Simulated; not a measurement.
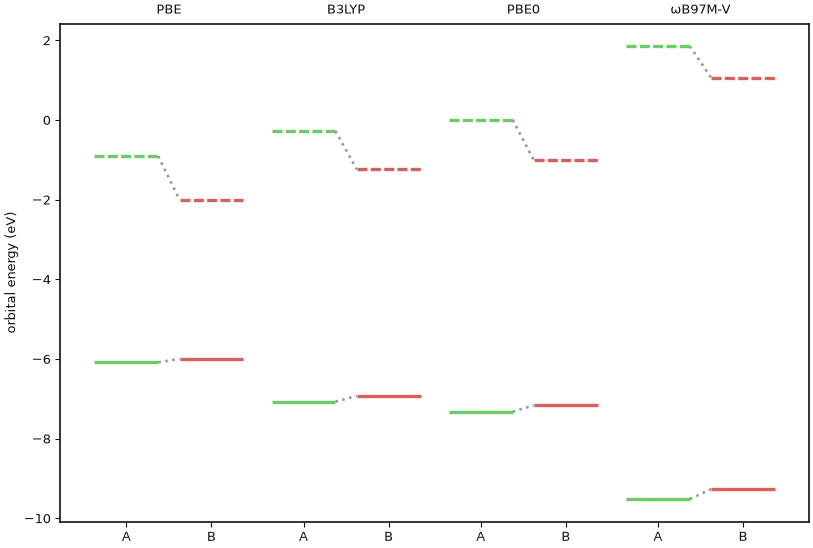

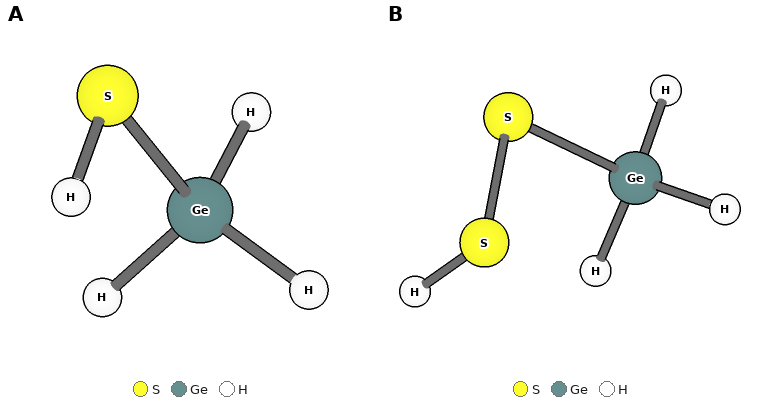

One change: A, GeH₄S (SMILES [SH][GeH3]), becomes B, GeH₄S₂ (SMILES S[S][GeH3]). H on S is replaced by SH. HOMO (solid) and LUMO (dashed) computed in def2-TZVPP at PBE0-D4/def2-TZVP geometries, both minima by their frequencies, gas phase. Empty levels above zero depend strongly on the basis.

### What does the change do to HOMO and LUMO?

PBE: the HOMO rises by 0.09 eV, the LUMO falls by 1.10 eV, and the separation goes from 5.18 to 3.99 eV. B3LYP: the HOMO rises by 0.14 eV, the LUMO falls by 0.97 eV, and the separation goes from 6.80 to 5.69 eV. PBE0: the HOMO rises by 0.16 eV, the LUMO falls by 1.02 eV, and the separation goes from 7.33 to 6.15 eV. ωB97M-V: the HOMO rises by 0.25 eV, the LUMO falls by 0.79 eV, and the separation goes from 11.37 to 10.33 eV.

### Do the functionals agree on the effect?

They agree on the direction for both levels; the HOMO shift lies between 0.09 and 0.25 eV and the LUMO shift between −1.10 and −0.79 eV, while the separations themselves differ by up to 6.3 eV between functionals.
